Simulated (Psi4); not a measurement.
## Single-point calculation, with input and output: Si$_{2}$H$_{5}$O (part 1 of 2)

The run: single-point calculation of Si$_{2}$H$_{5}$O, multiplicity 2. Method and program: CAM-B3LYP/def2-SVP, UKS (Psi4 1.11).

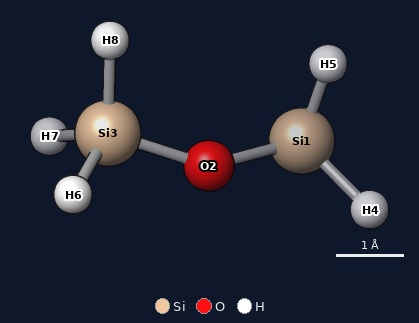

**Figure 1.** The structure as given in the input (ball-and-stick view, seen at a tilt; atoms are numbered from 1 in the order of the input). Bond lengths as drawn: H–Si 1.27 to 1.49 Å and O–Si 1.64 Å.

Input file (h5osi2.in)
```
memory 1600 mb

molecule m {
  0 2
  Si    -2.18279241     2.10588623    -1.70798738
  O     -0.42742581    -0.18483978    -0.59493870
  Si     1.68396519    -1.02350024     1.50794854
  H     -3.35744617     1.20845529    -4.10359319
  H     -0.83261333     4.04779336    -2.11403662
  H      2.67966188    -3.53985954     0.78456137
  H      0.49929588    -1.16768634     4.04868531
  H      3.77986043     0.84543890     1.57201025
  units au
  symmetry c1
}

set basis def2-SVP
set reference uks

set reference uhf
set stability_analysis follow
set max_attempts 5
energy('scf')
set reference uks
set stability_analysis none
set guess read
set guess_mix false

E, wfn = energy('cam-b3lyp', return_wfn=True)
print_variables()
```

Machine: 1 thread of Intel Xeon (Granite Rapids), 32 GiB of memory available, shared host.

Launch command:
```bash
psi4 h5osi2.in h5osi2.out -n 1
```

Output
```
Psi4 1.11 release

   => Loading Basis Set <=

    Name: DEF2-SVP
    Role: ORBITAL
    Keyword: BASIS

         ---------------------------------------------------------
                                   SCF
                              UHF Reference
                        1 Threads,   1525 MiB Core
         ---------------------------------------------------------

  ==> Geometry <==

    Molecular point group: c1
    Full point group: C1

    Geometry (in Bohr), charge = 0, multiplicity = 2:

       Center              X                  Y                   Z               Mass
    ------------   -----------------  -----------------  -----------------  -----------------
         SI          -1.948965156880     1.732705634521    -1.514146897030    27.976926534650
         O           -0.193598556880    -0.558020375479    -0.401098217030    15.994914619570
         SI           1.917792443120    -1.396680835479     1.701789022970    27.976926534650
         H           -3.123618916880     0.835274694521    -3.909752707030     1.007825032230
         H           -0.598786076880     3.674612764521    -1.920196137030     1.007825032230
         H            2.913489133120    -3.913040135479     0.978401852970     1.007825032230
         H            0.733123133120    -1.540866935479     4.242525792970     1.007825032230
         H            4.013687683120     0.472258304521     1.765850732970     1.007825032230

  Running in c1 symmetry.

  Rotational constants: A =      1.44355  B =      0.10346  C =      0.10083 [cm^-1]
  Rotational constants: A =  43276.61098  B =   3101.71897  C =   3022.67768 [MHz]
  Nuclear repulsion =  150.905543638089824

  Charge       = 0
  Multiplicity = 2
  Electrons    = 41
  Nalpha       = 21
  Nbeta        = 20

  ==> Algorithm <==

  SCF Algorithm Type is DF.
  DIIS enabled.
  MOM disabled.
  Fractional occupation disabled.
  Guess Type is SAD.
  Energy threshold   = 1.00e-06
  Density threshold  = 1.00e-06
  Integral threshold = 1.00e-12

  ==> Primary Basis <==

  Basis Set: DEF2-SVP
    Blend: DEF2-SVP
    Number of shells: 37
    Number of basis functions: 75
    Number of Cartesian functions: 78
    Spherical Harmonics?: true
    Max angular momentum: 2

   => Loading Basis Set <=

    Name: (DEF2-SVP AUX)
    Role: JKFIT
    Keyword: DF_BASIS_SCF

  ==> Integral Setup <==

  DFHelper Memory: AOs need 0.020 GiB; user supplied 1.118 GiB.
  SCF_SUBTYPE=INCORE selected. In-core MEM_DF algorithm will be used.
  Using in-core AOs.

  ==> MemDFJK: Density-Fitted J/K Matrices <==

    J tasked:                   Yes
    K tasked:                   Yes
    wK tasked:                   No
    Memory [MiB]:              1144
    Algorithm:                 Core
    Schwarz Cutoff:           1E-12
    Mask sparsity (%):       2.9511
    Fitting Condition:        1E-10

   => Auxiliary Basis Set <=

  Basis Set: (DEF2-SVP AUX)
    Blend: DEF2-UNIVERSAL-JKFIT
    Number of shells: 131
    Number of basis functions: 423
    Number of Cartesian functions: 503
    Spherical Harmonics?: true
    Max angular momentum: 4

  Minimum eigenvalue in the overlap matrix is 1.1490310260E-02.
  Reciprocal condition number of the overlap matrix is 2.6180663297E-03.
    Using symmetric orthogonalization.

  ==> Pre-Iterations <==

  SCF Guess: Superposition of Atomic Densities via on-the-fly atomic UHF (no occupation information).

   -------------------------
    Irrep   Nso     Nmo
   -------------------------
     A         75      75
   -------------------------
    Total      75      75
   -------------------------

  ==> Iterations <==

                           Total Energy        Delta E     RMS |[F,P]|

   @DF-UHF iter SAD:  -654.62446718048568   -6.54624e+02   0.00000e+00
   @DF-UHF iter   1:  -655.32029246733521   -6.95825e-01   5.31286e-03 DIIS/ADIIS
   @DF-UHF iter   2:  -655.37680429704210   -5.65118e-02   3.55845e-03 DIIS/ADIIS
   @DF-UHF iter   3:  -655.40475689132620   -2.79526e-02   5.22309e-04 DIIS/ADIIS
   @DF-UHF iter   4:  -655.40646708890370   -1.71020e-03   8.04632e-05 DIIS
   @DF-UHF iter   5:  -655.40654290814518   -7.58192e-05   2.56182e-05 DIIS
   @DF-UHF iter   6:  -655.40655125387070   -8.34573e-06   8.43792e-06 DIIS
   @DF-UHF iter   7:  -655.40655212904460   -8.75174e-07   2.39614e-06 DIIS
   @DF-UHF iter   8:  -655.40655218910399   -6.00594e-08   7.05238e-07 DIIS
  Energy and wave function converged.

    Wavefunction stable under totally symmetric rotations.
    Lowest totally symmetric eigenvalue: 0.188924
    Lowest UHF->UHF stability eigenvalues:
       A 0.188924

    Stability analysis over.

  ==> Post-Iterations <==

   @Spin Contamination Metric:   2.698326701E-03
   @S^2 Expected:                7.500000000E-01
   @S^2 Observed:                7.526983267E-01
   @S   Expected:                5.000000000E-01
   @S   Observed:                5.000000000E-01

    Orbital Energies [Eh]
    ---------------------

    Alpha Occupied:

       1A    -68.787906     2A    -68.773282     3A    -20.552239
       4A     -6.153526     5A     -6.148631     6A     -4.265122
       7A     -4.264054     8A     -4.263847     9A     -4.263819
      10A     -4.256695    11A     -4.254858    12A     -1.325118
      13A     -0.799451    14A     -0.693068    15A     -0.607700
      16A     -0.590153    17A     -0.583138    18A     -0.496751
      19A     -0.470450    20A     -0.459022    21A     -0.326373

    Alpha Virtual:

      22A      0.134195    23A      0.191206    24A      0.194242
      25A      0.214513    26A      0.223157    27A      0.249710
      28A      0.269988    29A      0.288812    30A      0.379226
      31A      0.428774    32A      0.453881    33A      0.478650
      34A      0.515015    35A      0.587510    36A      0.594603
      37A      0.614133    38A      0.651033    39A      0.665829
      40A      0.721540    41A      0.733037    42A      0.735258
      43A      0.751830    44A      0.784965    45A      0.835039
      46A      0.893015    47A      1.133547    48A      1.144939
      49A      1.156342    50A      1.245844    51A      1.330820
      52A      1.418648    53A      1.427634    54A      1.513654
      55A      1.633533    56A      1.655125    57A      1.721900
      58A      1.793511    59A      1.838607    60A      1.909004
      61A      1.949813    62A      1.992961    63A      2.006381
      64A      2.026926    65A      2.077817    66A      2.287851
      67A      2.378860    68A      2.471448    69A      2.481747
      70A      2.593182    71A      3.023076    72A      3.033847
      73A      3.127558    74A      3.388573    75A      3.566713

    Beta Occupied:

       1A    -68.787931     2A    -68.767635     3A    -20.548430
       4A     -6.153564     5A     -6.140090     6A     -4.265230
       7A     -4.263858     8A     -4.263813     9A     -4.253256
      10A     -4.251404    11A     -4.242874    12A     -1.314778
      13A     -0.784855    14A     -0.673259    15A     -0.597382
      16A     -0.580210    17A     -0.562605    18A     -0.487650
      19A     -0.462221    20A     -0.454993

    Beta Virtual:

      21A      0.067247    22A      0.146830    23A      0.205824
      24A      0.209538    25A      0.217620    26A      0.237346
      27A      0.264046    28A      0.280711    29A      0.304620
      30A      0.386545    31A      0.433946    32A      0.459355
      33A      0.484480    34A      0.568361    35A      0.598450
      36A      0.600199    37A      0.644072    38A      0.667171
      39A      0.687794    40A      0.732460    41A      0.742347
      42A      0.746202    43A      0.777668    44A      0.796793
      45A      0.843704    46A      0.928645    47A      1.141054
      48A      1.145447    49A      1.156838    50A      1.254383
      51A      1.340045    52A      1.425148    53A      1.435467
      54A      1.517541    55A      1.633527    56A      1.657693
      57A      1.731007    58A      1.796232    59A      1.841235
      60A      1.912101    61A      1.954735    62A      1.993269
      63A      2.011233    64A      2.029230    65A      2.083801
      66A      2.288006    67A      2.384885    68A      2.471698
      69A      2.481949    70A      2.600421    71A      3.029713
      72A      3.041482    73A      3.135737    74A      3.392009
      75A      3.571702

    Final Occupation by Irrep:
              A
    DOCC [    20 ]
    SOCC [     1 ]
    NA   [    21 ]
    NB   [    20 ]

  @DF-UHF Final Energy:  -655.40655218910399

   => Energetics <=

    Nuclear Repulsion Energy =            150.9055436380898243
    One-Electron Energy =               -1208.4330126308900617
    Two-Electron Energy =                 402.1209168036963320
    Total Energy =                       -655.4065521891039907

  UHF NO Occupations:
  HONO-2 :   19  A 1.9998332
  HONO-1 :   20  A 1.9989312
  HONO-0 :   21  A 1.0000000
  LUNO+0 :   22  A 0.0010688
  LUNO+1 :   23  A 0.0001668
  LUNO+2 :   24  A 0.0000750
  LUNO+3 :   25  A 0.0000204

Computation Completed

Properties will be evaluated at   0.000000,   0.000000,   0.000000 [a0]

Properties computed using the SCF density matrix

 Multipole Moments:

 ------------------------------------------------------------------------------------
     Multipole            Electronic (a.u.)      Nuclear  (a.u.)        Total (a.u.)
 ------------------------------------------------------------------------------------

 L = 1.  Multiply by 2.5417464519 to convert [e a0] to [Debye]
 Dipole X            :         -1.8880355            1.9526885            0.0646530
 Dipole Y            :          0.5072518           -0.2315771            0.2756747
 Dipole Z            :         -0.4272559            0.5750336            0.1477776
 Magnitude           :                                                    0.3193975

 ------------------------------------------------------------------------------------

	total time  =          1 seconds =       0.02 minutes

   => Loading Basis Set <=

    Name: DEF2-SVP
    Role: ORBITAL
    Keyword: BASIS

         ---------------------------------------------------------
                                   SCF
                              UKS Reference
                        1 Threads,   1525 MiB Core
         ---------------------------------------------------------

  ==> Geometry <==

    Molecular point group: c1
    Full point group: C1

    Geometry (in Bohr), charge = 0, multiplicity = 2:

       Center              X                  Y                   Z               Mass
    ------------   -----------------  -----------------  -----------------  -----------------
         SI          -1.948965156880     1.732705634521    -1.514146897030    27.976926534650
         O           -0.193598556880    -0.558020375479    -0.401098217030    15.994914619570
         SI           1.917792443120    -1.396680835479     1.701789022970    27.976926534650
         H           -3.123618916880     0.835274694521    -3.909752707030     1.007825032230
         H           -0.598786076880     3.674612764521    -1.920196137030     1.007825032230
         H            2.913489133120    -3.913040135479     0.978401852970     1.007825032230
         H            0.733123133120    -1.540866935479     4.242525792970     1.007825032230
         H            4.013687683120     0.472258304521     1.765850732970     1.007825032230

  Running in c1 symmetry.
```

Time and hardware: the Psi4 run behind this (8 atoms in its input) needed 6 s of wall time on one thread of Intel Xeon 6975P-C (Granite Rapids). The machine was shared, so the time is rough.
